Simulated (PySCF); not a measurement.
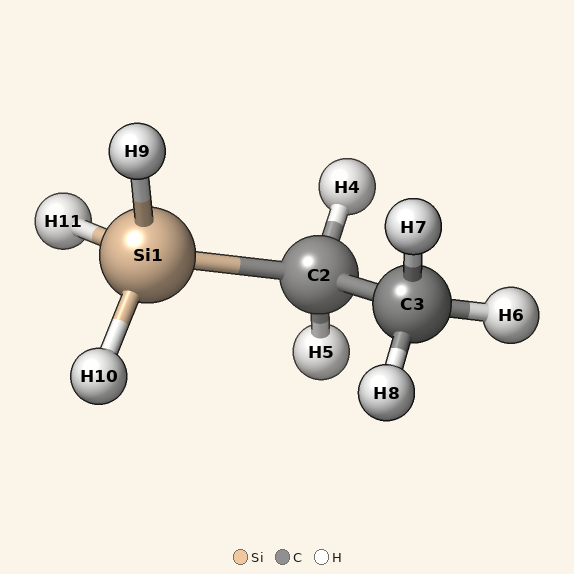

The geometry was computed by an optimisation with PBE0-D3(BJ)/def2-SVP. No frequency run is at hand to confirm it as a minimum. Method: B3LYP/pcJ-1 indirect spin-spin coupling, non-relativistic, gas phase (PySCF 2.14.0). Isotopes: 13C, 1H, 29Si.

Give the spin–spin coupling constants of these pairs, with the number of bonds between them: Si1/H11, Si1/C2, Si1/H9, Si1/H10, Si1/H5, Si1/C3, Si1/H4, Si1/H6, Si1/H7, Si1/H8.

```
    pair  bonds apart  J (Hz)
Si1, H11            1  −205.7
 Si1, C2            1   −52.0
 Si1, H9            1  −204.1
Si1, H10            1  −204.1
 Si1, H5            2     6.6
 Si1, C3            2     1.8
 Si1, H4            2     6.5
 Si1, H6            3   −22.0
 Si1, H7            3    −4.2
 Si1, H8            3    −4.3
```

Time and hardware: the B3LYP/pcJ-1 indirect spin-spin coupling run behind this (11 atoms in its input) took 11 s (wall time) on one thread (processor not recorded).
